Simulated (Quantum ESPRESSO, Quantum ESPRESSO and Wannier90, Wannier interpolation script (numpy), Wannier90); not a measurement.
# Hall response of films of growing thickness, starting from Pt

Aim: see how the sheet conductances change as layers are added, starting from Pt.

Method: PBE, plane waves, spinors with spin–orbit coupling; Wannier interpolation, in Quantum ESPRESSO and Wannier90.

## Step 1: Starting point

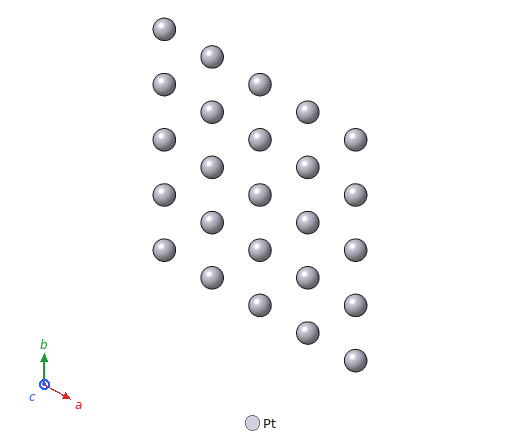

Start, viewed from above; platinum light grey. 4×4×1 cells are drawn. Some periodic images of atoms are drawn too.

The cell holds 1 atom: 1 Pt. Its edges and angles: a = 2.774 Å, b = 2.774 Å, c = 12.000 Å, α = 90.0°, β = 90.0°, γ = 120.0°. free film on the lattice of the heavy metal, layer spacings from the volumes of the elements, unrelaxed, 12 A of vacuum. Vacuum lies along c.

 

## Step 2: SCF on spinors, Quantum ESPRESSO

Without spin–orbit coupling the spin Hall conductivity of a non-magnetic crystal vanishes, so the run uses two-component states. It also sets the energy scale for the windows of the Wannier step.

Input file scf.in:

```
&control
  calculation = 'scf', prefix = 'w', outdir = './tmp', pseudo_dir = './pseudo'
/
&system
  ibrav = 0, nat = 1, ntyp = 1
  ecutwfc = 63
  occupations = 'smearing', smearing = 'fd', degauss = 0.003675
  nbnd = 29
  noncolin = .true., lspinorb = .true.
/
&electrons
  conv_thr = 1e-09, mixing_beta = 0.4, mixing_mode = 'plain', electron_maxstep = 100
/
CELL_PARAMETERS angstrom
 2.77436746 0.00000000 0.00000000
 -1.38718373 2.40267270 0.00000000
 0.00000000 0.00000000 12.00000000
ATOMIC_SPECIES
 Pt 1.0 Pt.upf
ATOMIC_POSITIONS crystal
 Pt 0.00000000 0.00000000 0.50000000
K_POINTS automatic
 7 7 1 0 0 0
```

Started as:

```console
> OMP_NUM_THREADS=1 mpirun -n 8 pw.x -nk 8 -in scf.in > scf.out
```

Log:

```text
Program PWSCF v.7.5 starts
     [... lines left out ...]
     number of atoms/cell      =            1
     [... lines left out ...]
     number of electrons       =        18.00
     number of Kohn-Sham states=           29
     kinetic-energy cutoff     =      63.0000  Ry
     charge density cutoff     =     252.0000  Ry
     scf convergence threshold =      1.0E-09
     [... lines left out ...]
     24 Sym. Ops., with inversion, found
     [... lines left out ...]
     number of k points=     8  Fermi-Dirac smearing, width (Ry)=  0.0037
     [... lines left out ...]
     iteration #  9     ecut=    63.00 Ry     beta= 0.40
     [... lines left out ...]
     the Fermi energy is    -0.8443 ev
!    total energy              =    -261.54771692 Ry
     estimated scf accuracy    <          9.0E-11 Ry
     smearing contrib. (-TS)   =      -0.00147337 Ry
     [... lines left out ...]
     convergence has been achieved in   9 iterations
     [... lines left out ...]
   JOB DONE.
```

Wall time 6.8 s (8 MPI ranks of Arm Neoverse V1, shared host).

Numbers from this step:

* Fermi energy: -0.8443 eV

The run, held to time reversal, converged; its Fermi energy lies at -0.84 eV on this program's zero.

## Step 3: States on the Wannier mesh

This interface needs every point of a uniform mesh, without symmetry, and many empty states for the outer window.

Input file nscf.in:

```
&control
  calculation = 'nscf', prefix = 'w', outdir = './tmp', pseudo_dir = './pseudo', verbosity = 'low'
/
&system
  ibrav = 0, nat = 1, ntyp = 1
  ecutwfc = 63
  occupations = 'smearing', smearing = 'fd', degauss = 0.003675
  nbnd = 89
  noncolin = .true., lspinorb = .true.
  nosym = .true., noinv = .true.
/
&electrons
  conv_thr = 1e-09, mixing_beta = 0.4, mixing_mode = 'plain', electron_maxstep = 100, diago_full_acc = .true.
/
CELL_PARAMETERS angstrom
 2.77436746 0.00000000 0.00000000
 -1.38718373 2.40267270 0.00000000
 0.00000000 0.00000000 12.00000000
ATOMIC_SPECIES
 Pt 1.0 Pt.upf
ATOMIC_POSITIONS crystal
 Pt 0.00000000 0.00000000 0.50000000
K_POINTS crystal
25
 0.0000000000 0.0000000000 0.0000000000 0.04000000
 0.0000000000 0.2000000000 0.0000000000 0.04000000
 0.0000000000 0.4000000000 0.0000000000 0.04000000
 ... (the rest of the uniform mesh)
```

Started as:

```console
> OMP_NUM_THREADS=1 mpirun -n 8 pw.x -nk 8 -in nscf.in > nscf.out
```

Log:

```text
     [... lines left out ...]
Program PWSCF v.7.5 starts
     [... lines left out ...]
     number of atoms/cell      =            1
     [... lines left out ...]
     number of electrons       =        18.00
     number of Kohn-Sham states=           89
     kinetic-energy cutoff     =      63.0000  Ry
     charge density cutoff     =     252.0000  Ry
     [... lines left out ...]
     No symmetry found
     [... lines left out ...]
     number of k points=    25  Fermi-Dirac smearing, width (Ry)=  0.0037
     [... lines left out ...]
     the Fermi energy is    -0.5707 ev
     (compare with:    -0.8443 eV, computed in scf)
     [... lines left out ...]
```

Wall time 81 s (8 MPI ranks); 11 min of CPU time.

## Step 4: Overlaps, projections and spin matrices

Overlaps between neighbouring points give spreads and the position operator; the spin matrices serve the spin current.

Input file pw2wan.in:

```
&inputpp
  outdir = './tmp', prefix = 'w', seedname = 'w'
  write_mmn = .true., write_amn = .true., write_spn = .true., spn_formatted = .true.
/
```

Started as:

```console
> OMP_NUM_THREADS=1 mpirun -n 8 pw2wannier90.x -in pw2wan.in > pw2wannier90.out
```

Log:

```text
     [... lines left out ...]
Program PW2WANNIER v.7.5 starts
     [... lines left out ...]
```

It took 11 s on 8 MPI ranks; 87 s of CPU time.

## Step 5: Wannier90

The subspace is chosen for smoothness across the zone with the frozen states kept; with no localisation steps the functions are the projections of the trial orbitals on that subspace.

Input file w.win:

```
num_wann = 18
num_bands = 81
exclude_bands = 1-8
dis_win_max = 33.68
dis_froz_max = 1.16
dis_num_iter = 100
dis_conv_tol = 1e-7
dis_mix_ratio = 0.8
num_iter = 0
conv_tol = 1e-6
conv_window = 4
num_print_cycles = 50
guiding_centres = true
spinors = true
spn_formatted = true
write_u_matrices = true
begin projections
f=0.000000,0.000000,0.500000:s;p;d
end projections
begin unit_cell_cart
ang
 2.77436746 0.00000000 0.00000000
 -1.38718373 2.40267270 0.00000000
 0.00000000 0.00000000 12.00000000
end unit_cell_cart
begin atoms_frac
Pt 0.00000000 0.00000000 0.50000000
end atoms_frac
mp_grid = 5 5 1
begin kpoints
 0.0000000000 0.0000000000 0.0000000000
 0.0000000000 0.2000000000 0.0000000000
 0.0000000000 0.4000000000 0.0000000000
 ... (the rest of the uniform mesh)
end kpoints
```

Started as:

```console
> OMP_NUM_THREADS=1 mpirun -n 8 wannier90.x w > wannier90.out
```

Log:

```text
[excerpt: banners, tables of k-points and intermediate centres left out]
                                    SYSTEM
                                    ------
                              Lattice Vectors (Ang)
                    a_1     2.774367   0.000000   0.000000
                    a_2    -1.387184   2.402673   0.000000
                    a_3     0.000000   0.000000  12.000000
                   Unit Cell Volume:      79.99076  (Ang^3)
                        Reciprocal-Space Vectors (Ang^-1)
                    b_1     2.264727   1.307541  -0.000000
[...]
 All done: wannier90 exiting
```

Wannier90's subspace iteration was stopped at its cap, which is common practice; the check of the interpolation is the first test of the model.

Read from the output:

```
gauge-invariant spread : 15.07 Å²
diagonal spread        : 0.001256 Å²
off-diagonal spread    : 10.30 Å²
total spread           : 25.37 Å²
```

Interpolated by postw90 (geninterp) along a path through the zone, the model misses the run's bands near the Fermi energy by 6.2 meV r.m.s. (31 meV at most).

## Step 6: Sums over the zone

The spin Berry curvature peaks sharply where spin–orbit coupling splits states near the Fermi energy, so the sum is repeated on finer meshes, and a temperature smooths the occupation step.

A script takes Wannier90's subspace and gauge as they are, with no iterations of its own, and reads the exact spin matrices. Pairs of states closer than 0.02 eV are damped in the spin and orbital sums (the key broadening serves the optics alone). Meshes are rounded to multiples of the Wannier mesh, and the results are averaged over the point group, which imposes its zeros and equalities. The key l_leaves_out drops the listed p shells from the orbital operator. The cell holds 12.0 Å along the normal, vacuum included. Logs give S/cm of that cell; tables and results give the sheet's conductance, and components with a current or field along the normal have no meaning.

Input file berry.in:

```
seed = w
model = wannier90
reduce_mesh = true
fermi_energy = -0.84429
temperature = 300
threads = 8
electrons = 10
meshes = 70 70 1  145 145 1  220 220 1
outer_window = -7.56 33.68
frozen_window = -7.56 1.16
l_leaves_out = 2  # p shells of the metals
broadening = 0.2
```

Started as:

```console
> python berry.py berry.in
```

Log:

```text
Wannier interpolation of Berry-phase quantities

 bands 81, functions 18, k-points 25 (5 5 1), neighbours 8
 states in the outer window: 72 to 80; frozen: 10 to 12
 subspace: Omega_I = 15.0709 A^2 [...]; least singular value of the projections 1.27e-01; [...]; share on the trial orbitals 0.9926
 total spread 25.3696 A^2
   n      centre (A)                     spread (A^2)
   1    0.0000    0.0000    6.0000     1.9142
   2    0.0000    0.0000    6.0000     1.9142
   3    0.0000    0.0000    6.0000     1.9578
   4    0.0000    0.0000    6.0000     1.9578
   5    0.0000    0.0000    6.0000     2.2641
   6    0.0000    0.0000    6.0000     2.2641
[...]
sums are averaged over 48 operations of the point group (24 with time reversal)
 Fermi level of the model for 10 electrons at 300 K: -0.8031 eV (+41 meV from the typed one)
 model ready after 1 s

 anomalous Hall conductivity at the Fermi level (S/cm)
   mesh            T = 0: yz          zx          xy    |  T: yz          zx          xy       seconds   points summed
   70   70    1          0.0         0.0         0.0  |         0.0         0.0         0.0       0.5      4900
  145  145    1          0.0         0.0         0.0  |         0.0         0.0         0.0       0.3      2125
  220  220    1          0.0         0.0         0.0  |         0.0         0.0         0.0       0.5      4600
 mesh 70 70 1: spin Hall z:xy x:yz y:zx     823.6       5.0       7.1; orbital    1095.5    -253.3    -175.4; Nernst   0.000   0.000   0.000
 mesh 145 145 1: spin Hall z:xy x:yz y:zx     823.4       5.0       7.3; orbital    1094.4    -253.3    -176.4; Nernst   0.000   0.000   0.000
 mesh 220 220 1: spin Hall z:xy x:yz y:zx     823.4       5.0       7.3; orbital    1094.5    -253.3    -176.6; Nernst   0.000   0.000   0.000
 largest part removed by the averaging on the shifted mesh 70 70 1 (noise of model and mesh): ahc 0, shc 0, ohc 0

 at the Fermi level, T = 300 K: states below 10.000, density of states 3.142 /eV a cell
[...]
plasma energies xx yy zz (eV):    3.688    3.688    0.000
[...]
spin Hall conductivity ((hbar/e) S/cm); rows current, columns field
   x         0.0        0.0        0.0
             0.0        0.0        5.0
             0.0       -7.3        0.0
   y         0.0        0.0       -5.0
             0.0        0.0        0.0
             7.3        0.0        0.0
   z         0.0      823.4        0.0
          -823.4        0.0        0.0
             0.0        0.0        0.0
 orbital (atom-centred) Hall conductivity ((hbar/e) S/cm); rows current, columns field
   x         0.0        0.0        0.0
             0.0        0.0     -253.3
             0.0      176.6        0.0
   y         0.0        0.0      253.3
             0.0        0.0        0.0
          -176.6        0.0        0.0
   z         0.0     1094.5        0.0
         -1094.5        0.0        0.0
             0.0        0.0        0.0
[...]
done after 2 s
```

It took 2.6 s on 8 threads; peak memory 0.16 GiB.

Counting electrons on the dense mesh moves the Fermi energy by +41 meV from the typed one; the mesh and smearing of the self-consistent run and the miss of the model all enter. All sums of the script use the moved value.

The model follows the run's bands within 1.5 eV of the Fermi energy to 6.2 meV r.m.s. and 31 meV at worst, inside the 50 and 400 meV that were set as limits.

On the meshes from coarse to fine the spin Hall component z:xy at 300 K reads 2.551, 2.551 and 2.551 (hbar/e) e²/h. The last step changes it by under 1 %, so at the Fermi energy the sum has settled for this model.

T = 300 K, mesh [220, 220, 1]. Table of spin Hall conductivity, z:xy by shift of the Fermi energy, zero at the neutral filling:

| shift of the Fermi energy (eV) | spin Hall conductivity, z:xy ((hbar/e) e²/h) |
| --- | --- |
| -1.4 | -0.0590 |
| -1.2 | 0.160 |
| -1.0 | 0.082 |
| -0.8 | 1.19 |
| -0.6 | 2.23 |
| -0.4 | 3.58 |
| -0.2 | 3.62 |
| 0.0 | 2.55 |
| 0.2 | 1.71 |
| 0.4 | 1.36 |
| 0.6 | 1.57 |
| 0.8 | 1.71 |
| 1.0 | 1.56 |
| 1.2 | 1.23 |
| 1.4 | 0.925 |

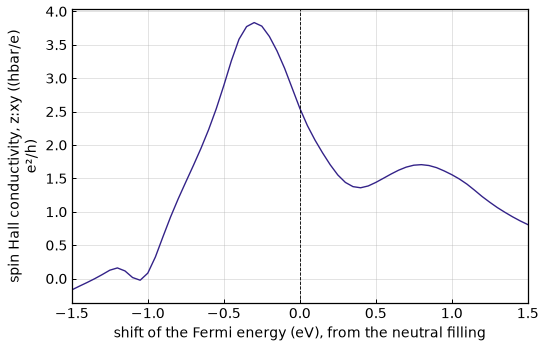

Spin Hall conductivity, z:xy against shift of the Fermi energy.

## Step 7: The state with spin–orbit coupling, Quantum ESPRESSO

The next member (2 layers of Pt) is run with the same steps, on meshes that follow the cell.

Input file scf.in:

```
&control
  calculation = 'scf', prefix = 'w', outdir = './tmp', pseudo_dir = './pseudo'
/
&system
  ibrav = 0, nat = 2, ntyp = 1
  ecutwfc = 63
  occupations = 'smearing', smearing = 'fd', degauss = 0.003675
  nbnd = 55
  noncolin = .true., lspinorb = .true.
/
&electrons
  conv_thr = 1e-09, mixing_beta = 0.4, mixing_mode = 'plain', electron_maxstep = 100
/
CELL_PARAMETERS angstrom
 2.77436746 0.00000000 0.00000000
 -1.38718373 2.40267270 0.00000000
 0.00000000 0.00000000 14.26500000
ATOMIC_SPECIES
 Pt 1.0 Pt.upf
ATOMIC_POSITIONS crystal
 Pt 0.00000000 0.00000000 0.42060072
 Pt 0.33333333 0.66666667 0.57939928
K_POINTS automatic
 7 7 1 0 0 0
```

Started as:

```console
> OMP_NUM_THREADS=1 mpirun -n 8 pw.x -nk 8 -in scf.in > scf.out
```

Log:

```text
     [... lines left out ...]
Program PWSCF v.7.5 starts
     [... lines left out ...]
     number of atoms/cell      =            2
     [... lines left out ...]
     number of electrons       =        36.00
     number of Kohn-Sham states=           55
     kinetic-energy cutoff     =      63.0000  Ry
     charge density cutoff     =     252.0000  Ry
     scf convergence threshold =      1.0E-09
     [... lines left out ...]
     12 Sym. Ops., with inversion, found ( 6 have fractional translation)
     [... lines left out ...]
     number of k points=     8  Fermi-Dirac smearing, width (Ry)=  0.0037
     [... lines left out ...]
     iteration # 13     ecut=    63.00 Ry     beta= 0.40
     [... lines left out ...]
     the Fermi energy is     3.6744 ev
!    total energy              =    -523.15638101 Ry
     estimated scf accuracy    <          3.4E-10 Ry
     smearing contrib. (-TS)   =      -0.00350289 Ry
     [... lines left out ...]
     convergence has been achieved in  13 iterations
     [... lines left out ...]
```

Wall time 21 s (8 MPI ranks).

Numbers from this step:

```
Fermi energy : 3.674 eV
```

The run, held to time reversal, converged; its Fermi energy lies at 3.67 eV on this program's zero.

## Step 8: Wannier90

Wannier90 is run for this member, with no localisation steps.

w.win, as its differences from that of step 5:

```diff
@@ -1,6 +1,6 @@
-num_wann = 18
-num_bands = 81
-exclude_bands = 1-8
-dis_win_max = 33.68
-dis_froz_max = 1.16
+num_wann = 36
+num_bands = 160
+exclude_bands = 1-16
+dis_win_max = 46.26
+dis_froz_max = 5.67
 dis_num_iter = 100
@@ -17,3 +17,4 @@
 begin projections
-f=0.000000,0.000000,0.500000:s;p;d
+f=0.000000,0.000000,0.420601:s;p;d
+f=0.333333,0.666667,0.579399:s;p;d
 end projections
@@ -23,6 +24,7 @@
  -1.38718373 2.40267270 0.00000000
- 0.00000000 0.00000000 12.00000000
+ 0.00000000 0.00000000 14.26500000
 end unit_cell_cart
 begin atoms_frac
-Pt 0.00000000 0.00000000 0.50000000
+Pt 0.00000000 0.00000000 0.42060072
+Pt 0.33333333 0.66666667 0.57939928
 end atoms_frac
```

Started as:

```console
> OMP_NUM_THREADS=1 mpirun -n 8 wannier90.x w > wannier90.out
```

Log:

```text
[excerpt: banners, tables of k-points and intermediate centres left out]
                                    SYSTEM
                                    ------
                              Lattice Vectors (Ang)
                    a_1     2.774367   0.000000   0.000000
                    a_2    -1.387184   2.402673   0.000000
                    a_3     0.000000   0.000000  14.265000
                   Unit Cell Volume:      95.08902  (Ang^3)
                        Reciprocal-Space Vectors (Ang^-1)
                    b_1     2.264727   1.307541  -0.000000
[...]
 All done: wannier90 exiting
```

Wannier90's subspace iteration was stopped at its cap, which is common practice; the check of the interpolation is the first test of the model.

Numbers from this step:

| Property | Result |
| --- | --- |
| gauge-invariant spread | 27.81 Å² |
| diagonal spread | 0.01493 Å² |
| off-diagonal spread | 19.31 Å² |
| total spread | 47.14 Å² |

Interpolated by postw90 (geninterp) along a path through the zone, the model misses the run's bands near the Fermi energy by 28 meV r.m.s. (188 meV at most).

(Part 1 of 2 ends here.)

[Logs and program files are shortened in this print: banners, set-up blocks, solver, clock and traceback lines can be left out without a mark of their own.]

[Logs are printed without paths, hosts, clocks, repeated set-up lines and the standing remarks that a program may print on its own settings, such as how far it seeks lower states.]

[Hosts, paths, dates, database ids (printed as entryN), source tags and the programs' standing remarks are cut or masked in the printed files.]

[Where a cell is said to come from a database of computed structures, the database is the Materials Project.]

[Lattice constants of own cells that a recipe calls measured were typed without a cited source.]
